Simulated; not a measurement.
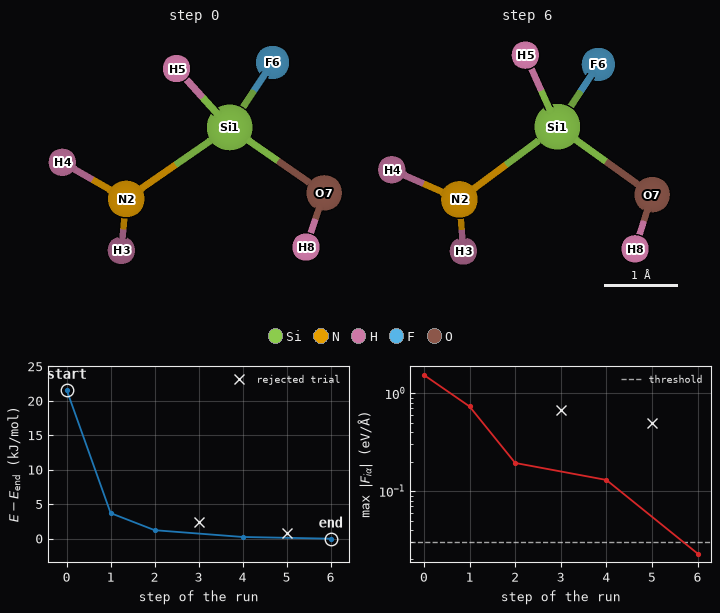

First and last geometry of a relaxation of SiNH4OF, with the history of the run. A ball-and-stick model, seen at a tilt.

The run was meant to prepare an end point of a later path (reaction) calculation, from a guessed geometry; whether the relaxed structure still is that end point isn't judged here.

Level of theory: RKS revPBE-D4/def2-SVP. (no spin polarisation; force threshold 0.03 eV/Å; at most 50 steps)

### Read the history and describe the run.

It converged. The energy falls by 21.6 kJ/mol in 4 accepted moves (6 points after the start). The largest force component goes from 1.5 to 0.023 eV/Å. The line search rejected the trial steps at points 3, 5 of the run, counted from 0. H5 moves most after the best rigid fit: 0.31 Å. By element the largest moves are H 0.31 Å, F 0.10 Å, Si 0.08 Å, O 0.08 Å, N 0.02 Å. Some distances before and after: Si1–N2 1.766 → 1.727 Å, Si1–H5 1.460 → 1.496 Å, Si1–O7 1.665 → 1.672 Å. Bond angles that change, for instance: N2–Si1–H5 90.6° → 106.9°, H5–Si1–O7 120.8° → 115.5°, H5–Si1–F6 111.8° → 106.8°.

Cost: the revPBE-D4/def2-SVP relaxation behind this (8 atoms in its input) took 19 s (wall time) on one thread of Arm Neoverse V1, with a peak memory of 0.14 GiB. The host was shared, so the time is rough. The program was a development build.
